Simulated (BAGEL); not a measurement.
# A workflow on singlet C2H3Cl2Si+

We compute a single-point energy (singlet C2H3Cl2Si+, HF/cc-pVDZ), then the energy (doublet C2H3Cl2Si, NEVPT2(3,3)/cc-pVDZ) of C2H3Cl2Si. 

The calculation is run with BAGEL 1.2.2.

2 further runs of the same task are left out: 2 set aside as unsound or not needed.

**1. The molecule**

C2H3Cl2Si+: 8 atoms, total charge +1, spin state singlet. SMILES of the parent species: `[CH]=C[SiH](Cl)Cl`. The Si3–H8 distance was set to 2.799 Å, away from the relaxed value. That shape belongs to the parent species and isn't relaxed for this state. At this shape a bond of the SMILES string is far longer than usual.

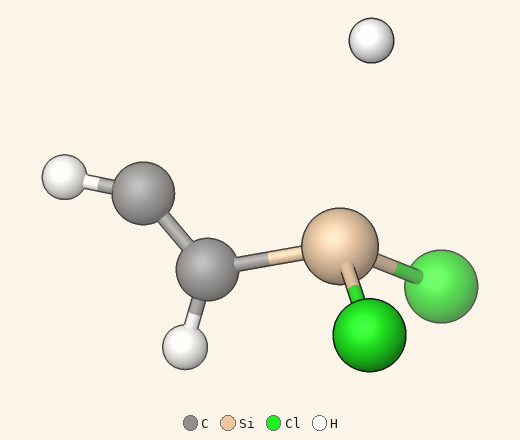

The structure, seen from a chosen angle (carbon grey, silicon light orange, chlorine green, hydrogen white).

**2. A single-point energy at HF/cc-pVDZ (density fitting with svp-jkfit) (run 1)**

Contents of calc.json:

```json
{ "bagel": [

{
  "title": "molecule",
  "basis": "cc-pvdz.json",
  "df_basis": "svp-jkfit",
  "angstrom": true,
  "geometry": [
    { "atom": "C", "xyz": [   -0.486010,    0.756530,    1.721314 ] },
    { "atom": "C", "xyz": [   -0.212410,   -0.514170,    1.799914 ] },
    { "atom": "Si", "xyz": [    0.282790,   -1.429070,    0.270914 ] },
    { "atom": "Cl", "xyz": [   -1.031910,   -2.959870,   -0.068886 ] },
    { "atom": "Cl", "xyz": [    2.145290,   -2.236770,    0.527414 ] },
    { "atom": "H", "xyz": [   -0.791310,    1.583130,    2.347614 ] },
    { "atom": "H", "xyz": [   -0.268410,   -1.055370,    2.751014 ] },
    { "atom": "H", "xyz": [    0.322500,    0.245600,   -1.971100 ] }
  ]
},
{ "title": "hf", "charge": 1 },
{ "title": "print", "file": "orbitals.molden", "orbitals": true }

]}
```

The basis set cc-pVDZ is read from a file made from the Basis Set Exchange's data (not shown).

Command:

```console
BAGEL_NUM_THREADS=1 BAGEL calc.json > calc.out
```

Log:

```text
* using 1 threads per process

  ===============================================================
  ===============================================================

  *** Geometry ***

  { "atom" : "C", "xyz" : [     -0.918426,      1.429635,      3.252812 ] },
  { "atom" : "C", "xyz" : [     -0.401397,     -0.971640,      3.401345 ] },
  { "atom" : "Si", "xyz" : [      0.534396,     -2.700551,      0.511953 ] },
  { "atom" : "Cl", "xyz" : [     -1.950027,     -5.593344,     -0.130176 ] },
  { "atom" : "Cl", "xyz" : [      4.054011,     -4.226883,      0.996668 ] },
  { "atom" : "H", "xyz" : [     -1.495359,      2.991682,      4.436348 ] },
  { "atom" : "H", "xyz" : [     -0.507221,     -1.994360,      5.198663 ] },
  { "atom" : "H", "xyz" : [      0.609437,      0.464117,     -3.724839 ] },

  Number of auxiliary basis functions:      588

  Since a DF basis is specified, we compute 2- and 3-index integrals:
    o Being stored without compression. Storage requirement is 0.044 GB

  Number of basis functions:       97
  Number of electrons      :       63

    * METHOD: MOLECULE                             0.39

  *** RHF ***

  === Nuclear Repulsion ===
   315.5232784206

      * DIIS with orbital gradients will be used.

  === RHF iteration (cc-pvdz.json) ===
      0      -1284.80552647          0.00972383           0.14
      1      -1284.90852516          0.00592712           0.13
      2      -1284.93667712          0.00203877           0.13
      3      -1284.94221906          0.00093774           0.14
      4      -1284.94395891          0.00052851           0.13
      5      -1284.94504423          0.00028245           0.15
      6      -1284.94548700          0.00010381           0.13
      7      -1284.94554852          0.00005294           0.15
      8      -1284.94556593          0.00002555           0.15
      9      -1284.94556953          0.00001263           0.14
     10      -1284.94557050          0.00000463           0.14
     11      -1284.94557058          0.00000147           0.13
     12      -1284.94557058          0.00000076           0.14
     13      -1284.94557058          0.00000045           0.14
     14      -1284.94557059          0.00000019           0.14
     15      -1284.94557059          0.00000010           0.15
     16      -1284.94557059          0.00000005           0.14
     17      -1284.94557059          0.00000003           0.14
     18      -1284.94557059          0.00000001           0.13
     19      -1284.94557059          0.00000001           0.14
    * SCF iteration converged.

    * Permanent dipole moment:
           (    1.178912,    -3.313058,    -2.267797) a.u.

    * METHOD: HF                                   3.06

    * METHOD: PRINT                                0.02

  ===============================================================
```

Wall time 3.6 s (1 thread of Arm Neoverse V1, shared host); peak memory 0.17 GiB.

**3. Doublet neutral C2H3Cl2Si: the energy at NEVPT2(3,3)/cc-pVDZ (density fitting with svp-jkfit) (run 2)**

Edit calc.json of step 2 so:

```diff
@@ -19,2 +19,14 @@
 { "title": "hf", "charge": 1 },
+{ "title": "casscf", "nstate": 1, "nact": 3, "nclosed": 30, "nspin": 1, "active": [31, 32, 33], "maxiter": 200, "natocc": true },
+{
+  "title": "nevpt2",
+  "nstate": 1,
+  "nact": 3,
+  "nclosed": 30,
+  "nspin": 1,
+  "active": [31, 32, 33],
+  "maxiter": 200,
+  "natocc": true,
+  "ncore": 17
+},
 { "title": "print", "file": "orbitals.molden", "orbitals": true }
```

The basis set cc-pVDZ is read from a file made from the Basis Set Exchange's data (not shown).

Command:

```console
BAGEL_NUM_THREADS=1 BAGEL calc.json > calc.out
```

Log:

```text
* using 1 threads per process

  ===============================================================
  ===============================================================

  *** Geometry ***

  { "atom" : "C", "xyz" : [     -0.918426,      1.429635,      3.252812 ] },
  { "atom" : "C", "xyz" : [     -0.401397,     -0.971640,      3.401345 ] },
  { "atom" : "Si", "xyz" : [      0.534396,     -2.700551,      0.511953 ] },
[... 4 lines of this table left out ...]
  { "atom" : "H", "xyz" : [      0.609437,      0.464117,     -3.724839 ] },

  Number of auxiliary basis functions:      588

  Since a DF basis is specified, we compute 2- and 3-index integrals:
    o Being stored without compression. Storage requirement is 0.044 GB

  Number of basis functions:       97
  Number of electrons      :       63

    * METHOD: MOLECULE                             0.40

  *** RHF ***

[... 11 lines left out ...]
    * SCF iteration converged.
[... 1 line left out ...]
    * Permanent dipole moment:
[... 28 lines left out ...]
    * Second-order optimization converged. *

     guess   0:   closed 1..                  open .1.

  === FCI iteration ===

      0  0     -1285.28002845     5.14e-02      0.00
      1  0     -1285.34685561     8.93e-03      0.00
      2  0     -1285.34892706     1.05e-03      0.00
[... 4 lines of this table left out ...]
      7  0 *   -1285.34896086     7.36e-16      0.00

     * ci vector, state   0, <S^2> = 0.7500
       2a.    -0.9122491643
       .a2    -0.4085450403

    * METHOD: CASSCF                               6.97

    * freezing 17 orbitals

  === DF-NEVPT2 calculation ===

    * 3-index integral transformation done
    * assembly done

      NEVPT2 correlation energy:   -0.5751023191      0.27

          (+0)     -0.4923246321
          (+0)'    -0.0106266738
          (+1)     -0.0224641970
          (+1)'    -0.0000524383
          (+2)     -0.0002639714
          (-1)     -0.0473389177
          (-1)'    -0.0001056045
          (-2)     -0.0019258842

      NEVPT2 total energy:       -1285.9240631820

    * METHOD: NEVPT2                               0.53

    * METHOD: PRINT                                0.02

  ===============================================================
```

It took 11 s on 1 thread of Arm Neoverse V1, shared host; peak memory 0.18 GiB.

**4. Results**

| quantity | value |
| --- | --- |
| run 1, HF/cc-pVDZ: total energy | -1284.94557 Eh |
| run 1, HF/cc-pVDZ: HOMO energy | -13.62 eV |
| run 1, HF/cc-pVDZ: LUMO energy | -7.22 eV |
| run 1, HF/cc-pVDZ: HOMO–LUMO gap | 6.39 eV |
| doublet neutral C2H3Cl2Si: total energy | -1285.92406 Eh |
